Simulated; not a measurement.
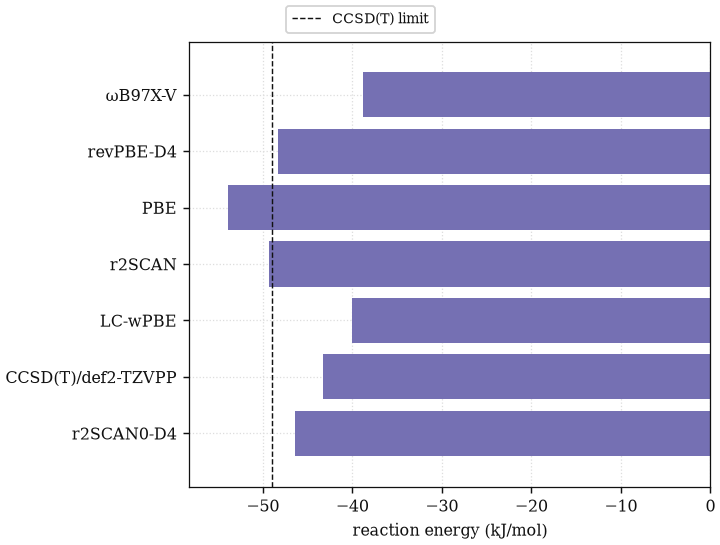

Electronic reaction energy of CH₆NPSi (PN1C[SiH2]1) + SnH₄S ([SH][SnH3]) → SnPH₅S ([PH2][SnH2][SH]) + CH₅NSi (C1N[SiH2]1) (SMILES in brackets) at several levels (functionals in def2-TZVPP unless a basis is named), isolated molecules at PBE0-D4 triple-zeta geometries, minima by their frequencies, no zero-point or thermal terms. The line is frozen-core CCSD(T) at the basis limit (MP2 extrapolated from triple and quadruple zeta, plus CCSD(T) less MP2 in a smaller set). No dispersion term is added to PBE, r2SCAN and LC-wPBE. The distance of CCSD(T)/def2-TZVPP to the limit includes basis error. Core potentials past Kr. The limit lies 5.6 kJ/mol from CCSD(T)/def2-TZVPP, so the line itself is uncertain by a part of that.

What do zero-point energy and temperature add?

Zero-point change 6.7 kJ/mol; at 298.15 K and 1 bar the CCSD(T) limit plus thermal terms gives an enthalpy of reaction of −41.0 and a free energy of −44.9 kJ/mol (harmonic PBE0-D4 modes, ideal gas).

Which level comes closest to the line (CCSD(T) limit), and which misses most?

Closest r2SCAN (−49.3 kJ/mol), against −48.9 kJ/mol; farthest ωB97X-V (−38.8 kJ/mol).

Caveats: outer-core shells are correlated without core-valence functions, which makes the correlated values less sure; spin-orbit coupling is left out, and with Sn it can shift these values.
